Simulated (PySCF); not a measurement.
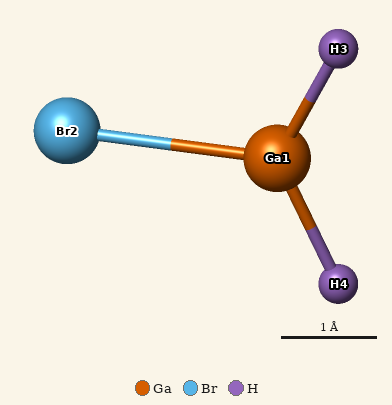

Figure 1. The input geometry (ball-and-stick view, seen at a tilt; atoms are numbered from 1 in the order of the input). Sticks mark near contacts. Bond lengths as drawn: Br–Ga 2.29 Å and Ga–H 1.56 Å.

Property calculation, with input and output: GaH₂Br

The run: property calculation of GaH₂Br. Method and program: HF/def2-TZVP, RHF (PySCF 2.14.0).

The geometry comes from this level: PBE0-D4/def2-TZVP.

Input (calc.py):
```python
import numpy
from pyscf import gto, scf, lo

molecule = gto.M(
    atom='input.xyz',
    verbose=3,
    charge=0,
    max_memory=40,
    basis='def2-tzvp',
    spin=0,
)

myscf = molecule.RHF()
myscf.conv_tol = 1e-08
myscf.direct_scf_tol = 1e-08
myscf.max_cycle = 60
myscf.kernel()

energy = myscf.e_tot
print(f'total energy: {energy:.8f} hartree')
myscf.analyze()
quad = myscf.quad_moment()
occ = myscf.mo_coeff[:, myscf.mo_occ > 0]
iaos = lo.vec_lowdin(lo.iao.iao(molecule, occ), myscf.get_ovlp())
c = iaos.T @ myscf.get_ovlp() @ occ
pop_iao, q_iao = scf.hf.mulliken_pop(lo.iao.reference_mol(molecule), (c * myscf.mo_occ[myscf.mo_occ > 0]) @ c.T, numpy.eye(c.shape[0]), verbose=0)
print('IAO charges', numpy.round(q_iao, 4))
```

File input.xyz:
```
4
BrGaH2
Ga    -0.204200     0.020100    -0.098100
Br     1.883000    -0.317000     0.792600
H     -1.324000    -0.909600     0.453800
H     -0.299300     1.146100    -1.168600
```

Launch command:
```bash
OMP_NUM_THREADS=1 python calc.py
```

The program's output:
```
converged SCF energy = -4496.87798970459
total energy: -4496.87798970 hartree
**** MO energy ****
MO #1   energy= -490.001947147091  occ= 2
MO #2   energy= -378.851139798167  occ= 2
MO #3   energy= -65.1449102548895  occ= 2
MO #4   energy= -58.4995663025901  occ= 2
MO #5   energy= -58.4991387555079  occ= 2
MO #6   energy= -58.4989307969329  occ= 2
MO #7   energy= -48.2033318255998  occ= 2
MO #8   energy= -42.5326660640705  occ= 2
MO #9   energy= -42.5298695483186  occ= 2
MO #10  energy= -42.5286534023119  occ= 2
MO #11  energy= -9.81838916947049  occ= 2
MO #12  energy= -7.42825658081983  occ= 2
MO #13  energy= -7.42551680570974  occ= 2
MO #14  energy= -7.42463369654603  occ= 2
MO #15  energy= -6.43143247107626  occ= 2
MO #16  energy= -4.5276227937287   occ= 2
MO #17  energy= -4.52259433961306  occ= 2
MO #18  energy= -4.52006375079917  occ= 2
MO #19  energy= -3.16974892668196  occ= 2
MO #20  energy= -3.16866122877375  occ= 2
MO #21  energy= -3.1675476047522   occ= 2
MO #22  energy= -3.16438742744453  occ= 2
MO #23  energy= -3.16430961898393  occ= 2
MO #24  energy= -1.24093497812862  occ= 2
MO #25  energy= -1.23782879588666  occ= 2
MO #26  energy= -1.23309724338141  occ= 2
MO #27  energy= -1.23102597837085  occ= 2
MO #28  energy= -1.23048377393248  occ= 2
MO #29  energy= -0.98814351875655  occ= 2
MO #30  energy= -0.606610768820508 occ= 2
MO #31  energy= -0.473110417009091 occ= 2
MO #32  energy= -0.450845776801973 occ= 2
MO #33  energy= -0.42027892469277  occ= 2
MO #34  energy= -0.402954687169061 occ= 2
MO #35  energy= 0.0316498348082312 occ= 0
MO #36  energy= 0.112099902190322  occ= 0
MO #37  energy= 0.136185333950158  occ= 0
MO #38  energy= 0.197967094320946  occ= 0
MO #39  energy= 0.234155275974655  occ= 0
MO #40  energy= 0.255296298773098  occ= 0
MO #41  energy= 0.279572854580937  occ= 0
MO #42  energy= 0.282884228728248  occ= 0
MO #43  energy= 0.29560014270624   occ= 0
MO #44  energy= 0.317919344401474  occ= 0
MO #45  energy= 0.354806717334493  occ= 0
MO #46  energy= 0.368387084810946  occ= 0
MO #47  energy= 0.374689869437482  occ= 0
MO #48  energy= 0.411015826855064  occ= 0
MO #49  energy= 0.455661260130522  occ= 0
MO #50  energy= 0.465823151590323  occ= 0
MO #51  energy= 0.485677274155111  occ= 0
MO #52  energy= 0.50359065451913   occ= 0
MO #53  energy= 0.587152755552736  occ= 0
MO #54  energy= 0.613862694260868  occ= 0
MO #55  energy= 0.643329682017974  occ= 0
MO #56  energy= 0.677601910469797  occ= 0
MO #57  energy= 0.683553838886394  occ= 0
MO #58  energy= 0.940077165214534  occ= 0
MO #59  energy= 0.962454740232482  occ= 0
MO #60  energy= 1.01957195258576   occ= 0
MO #61  energy= 1.03981962693667   occ= 0
MO #62  energy= 1.07565165297091   occ= 0
MO #63  energy= 1.08709002579275   occ= 0
MO #64  energy= 1.11402053252463   occ= 0
MO #65  energy= 1.15144635474757   occ= 0
MO #66  energy= 1.18235540086116   occ= 0
MO #67  energy= 1.19185738884982   occ= 0
MO #68  energy= 1.24026614267275   occ= 0
MO #69  energy= 1.24939982211839   occ= 0
MO #70  energy= 1.30607846769399   occ= 0
MO #71  energy= 1.62183674701991   occ= 0
MO #72  energy= 1.63123392214735   occ= 0
MO #73  energy= 1.65997631875676   occ= 0
MO #74  energy= 1.67890293596198   occ= 0
MO #75  energy= 1.77697475004093   occ= 0
MO #76  energy= 1.82691493536671   occ= 0
MO #77  energy= 1.82953576825534   occ= 0
MO #78  energy= 1.86145649542872   occ= 0
MO #79  energy= 1.86531906982566   occ= 0
MO #80  energy= 1.9229463173691    occ= 0
MO #81  energy= 1.932871244522     occ= 0
MO #82  energy= 1.93849504574118   occ= 0
MO #83  energy= 2.05233268883047   occ= 0
MO #84  energy= 2.05756010636608   occ= 0
MO #85  energy= 2.08238921048595   occ= 0
MO #86  energy= 2.09713251250801   occ= 0
MO #87  energy= 2.16367460514822   occ= 0
MO #88  energy= 2.24143120430552   occ= 0
MO #89  energy= 2.36073975421186   occ= 0
MO #90  energy= 2.52885339016243   occ= 0
MO #91  energy= 2.56148380594462   occ= 0
MO #92  energy= 2.6158266218579    occ= 0
MO #93  energy= 2.62384147497426   occ= 0
MO #94  energy= 2.6465046749679    occ= 0
MO #95  energy= 2.71733543318483   occ= 0
MO #96  energy= 2.74478568822718   occ= 0
MO #97  energy= 2.98651434683837   occ= 0
MO #98  energy= 3.12601866208462   occ= 0
MO #99  energy= 3.664025427129     occ= 0
MO #100 energy= 3.95591927018895   occ= 0
MO #101 energy= 4.25308534888569   occ= 0
MO #102 energy= 4.46058731049801   occ= 0
MO #103 energy= 4.47340748751623   occ= 0
MO #104 energy= 4.53139189037635   occ= 0
MO #105 energy= 4.56166294141124   occ= 0
MO #106 energy= 4.72999838441566   occ= 0
MO #107 energy= 5.57071367845909   occ= 0
MO #108 energy= 8.03429708594533   occ= 0
 ** Mulliken atomic charges  **
charge of    0Ga =      0.55811
charge of    1Br =     -0.33579
charge of    2H =     -0.11115
charge of    3H =     -0.11116
Dipole moment(X, Y, Z, Debye): -1.90844,  0.30810, -0.81420
Traceless quadrupole moment (Debye*A):

IAO charges [ 0.6915 -0.3234 -0.184  -0.184 ]
```

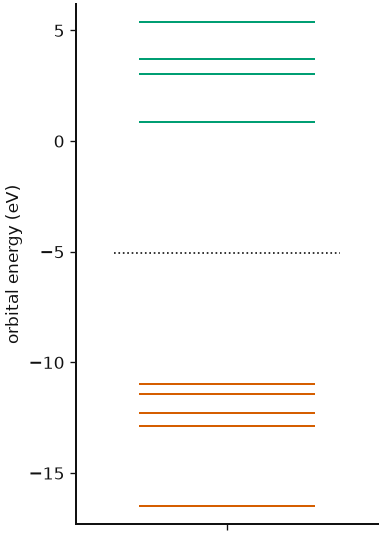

Figure 2. Orbital energies near the frontier; the dotted line parts filled from empty levels, and levels within 0.02 eV of each other stand side by side. Highest filled −10.96 eV, lowest empty 0.86 eV, 11.82 eV apart.

Summary:

- outcome: converged
- total energy: −4496.877990 hartree
- basis functions: 108
- HOMO: −10.96 eV
- LUMO: 0.86 eV
- dipole moment: 2.10 D
- hardware: 1 thread of Arm Neoverse V1, 24 GiB of memory available, shared host
- wall time: 16 s
- peak memory: 0.12 GiB
